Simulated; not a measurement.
# Layer-resolved density of states of Li/Cu(110)

The density of states of Li/Cu(110), projected onto the atoms of each layer (PBE, 4 × 6 k-points in the plane). Symbols along the top name the layers, the dashed line is the Fermi level. The brightest or darkest 1 % of values share one colour.

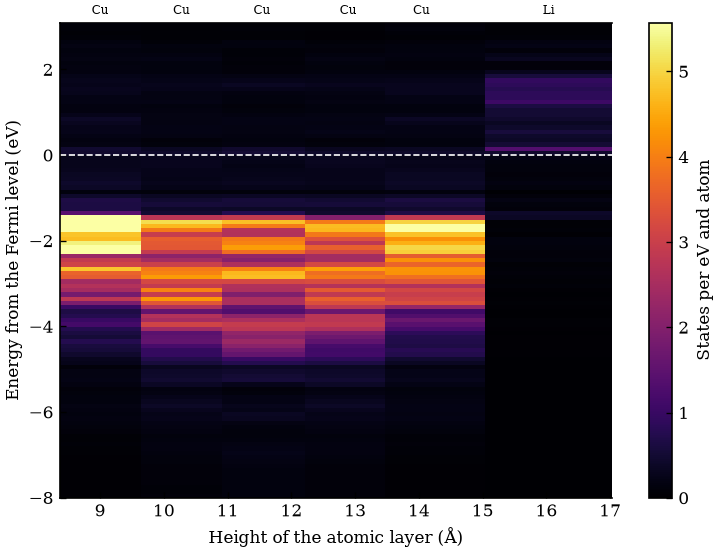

Within 1 eV of the Fermi level the Li layer at 16.0 Å (one atom a cell, where full layers have four) has the most states, 0.33 per eV and atom, and the Cu layers at 10.3, 11.5 and 12.9 Å the fewest, 0.24. There is one Li atom to 36.9 Å² of surface. Li sits on the upper face alone. The lower face is bare. Only some of the empty bands were computed, so the map stops below the last of them and may lack states near its top.

Run time: 12 min on 4 threads of Arm Neoverse V1, shared host (relaxation of atoms and DOS, PBE, LiCu20, 21 atoms, k-mesh 4×6×1, cutoff 420 eV).
